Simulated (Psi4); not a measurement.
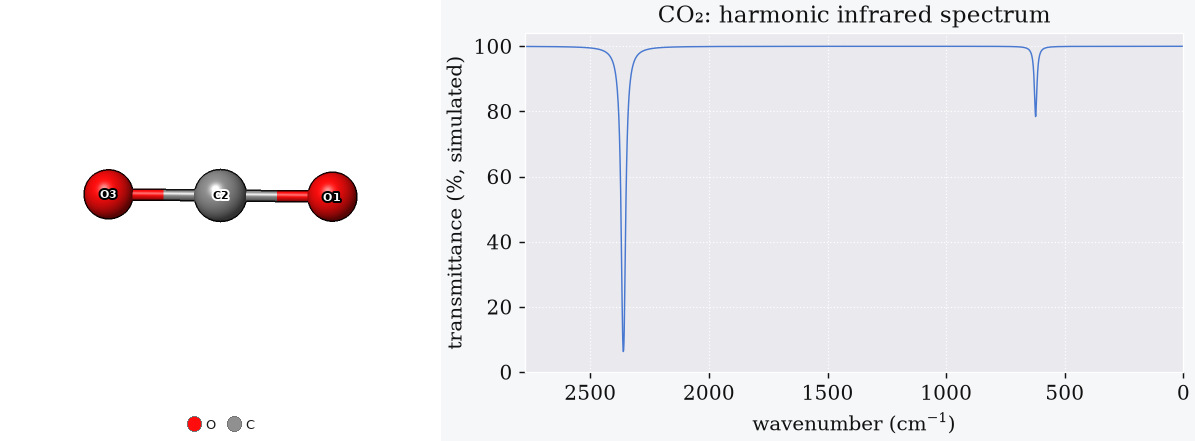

Infrared spectrum of CO₂, SMILES O=C=O. Unscaled harmonic wavenumbers and double-harmonic intensities, BP86/cc-pVDZ (dispersion D3(BJ)) in Psi4 1.11, at a geometry relaxed at this level, isolated molecule. Modes within 2 cm⁻¹ of each other count as one line, with their intensities summed. Lorentzian lines of 12 cm⁻¹ full width. Close modes add up in the curve.

List the modes.

Answer.
| cm⁻¹ | km/mol |
| --- | --- |
| 622.9 (×2) | 40.9 |
| 1307.3 | 0.0 |
| 2360.4 | 464.2 |

Known limits of this run: double-zeta basis.

The Psi4 run behind this (3 atoms in its input) took 34 s (wall time) on one thread of Intel Xeon Platinum 8259CL (Skylake/Cascade Lake). The command was `psi4 -n 1 job.in job.out`. The host was shared with other jobs, which can slow a run.
